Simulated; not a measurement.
## AsP: single-point calculation (part 1 of 3)

- system: AsP (slab, 4 atoms in the cell)
- method: DFT, PBE, dispersion d3bj, plane waves, PAW, spin-polarised

Figures and captions count atoms from 1; the log counts them from 0 in places.

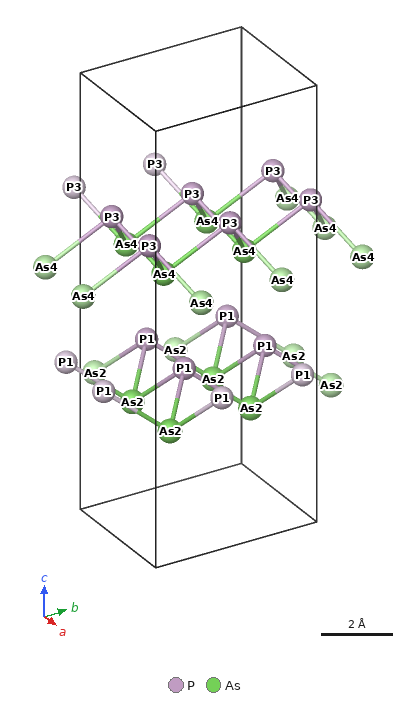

**Figure 1.** The structure as given in the input (ball-and-stick view of the 2 × 2 repeat of the cell, with the vacuum cut short, seen slightly off an axis; neighbours outside the cell are drawn fainter; atoms are numbered from 1 in the order of the input). Near neighbours in the crystal (not all of them lie inside the picture): P has 3 As at 2.38 Å; As has 3 P at 2.38 Å.

### Input
```yaml
crystal:
  lattice:
    - [3.4237194857, 0.0, 0.0]
    - [-1.7118597428, 2.96502805, 0.0]
    - [0.0, 0.0, 20.1478163936]
  atoms:
    - { symbol: P, position: [0.3333333333, 0.6666666667, 0.28901793] }
    - { symbol: As, position: [0.6666666667, 0.3333333333, 0.2233492659] }
    - { symbol: P, position: [0.8333333333, 1.0, 0.5110279858] }
    - { symbol: As, position: [0.5, 1.3333333333, 0.4454012757] }
basis:
  ecutwfc: 420
  xc_grid: 4
kpoints:
  mp_grid: { grid: [9, 9, 1] }
hamiltonian:
  xc: pbe
  dispersion: d3bj
scf:
  occupations: { method: gaussian, width: 0.05 }
  mixing: { preconditioner: kerker }
output:
  forces: true
  eigenvalues: true
efield:
  axis: 3
  dipole_correction: true
  ramp_width: 0.04
magnetization:
  spin_polarized: true
```

Run on 1 thread of Arm Neoverse V1, 24 GiB of memory available, shared host.

Launched with:
```bash
dft run input.yaml --threads 1 --pin off --max-ram 3072MiB --backend cpu --events-out ev --progress --plain --runs-dir out
```

### What the program printed
```
Engine: dft, aarch64-unknown-linux-gnu
Pseudopotentials: kind: paw
Pseudopotential: P, paw, valence charge 5, recommended cutoff 420 eV (normal), P.paw
Pseudopotential: As, paw, valence charge 15, recommended cutoff 420 eV (normal), As.paw
Functional definition: PBE
  parameter kappa = 0.804
  parameter beta = 0.06672455060314922
  exchange = pbe_x(kappa = kappa, mu = beta*pi^2/3)
  correlation = pbe_c(beta = beta)
Crystal: 4 atoms, lattice volume = 204.529 Å³
Basis set: ecut = 420 eV, 3991 PW (Γ), exchange–correlation on 96×96×540 points (64 copies of the dense FFT grid, shifted against one another)
Bands: 24, of which v1, the nominal top of the filled ones, is band 20 counted from 1 (19 counted from 0)
Symmetry: 1 space group operations
Space group: P1 (ITA 1), of the structure as read, at distance tolerance 5.9e-5 Å
k-points: 41 of 81 (time reversal used)
Non-local potential: P, projectors of the file, l = 0: 2, l = 1: 2, l = 2: 2
Non-local potential: As, projectors of the file, l = 0: 2, l = 1: 2, l = 2: 3, l = 3: 1
PAW form: soft (Blöchl's): semilocal exchange-correlation on the pseudo side does not see the compensation charge
PAW one-centre angular grid: P, 110 points (default); XC on 64 Gauss nodes
PAW one-centre angular grid: As, 590 points (default); XC on 64 Gauss nodes
Initial density: superposition of atomic densities (neutral atoms: chi_scale 0, normalization atom)
Initial wavefunctions: pseudopotential atomic-orbital guess
Functional: x = pbe(κ = 0.804, μ = 0.2195149727645171), c = pbe(β = 0.06672455060314922)
spin=Collinear: Kerker preconditioning applied to the charge; magnetization (m = ρ↑ − ρ↓) channel mixes plain (no charge-response kernel on spin).
iter 1 solved again at ethr=2.69e-3 eV; its pass at ethr=3.10e-3 eV (dr2=1.08e0 eV) is discarded
```

The run behind this (4 atoms in its input) took 71 s on one thread of Arm Neoverse V1. The machine was shared, and the program was a development build.
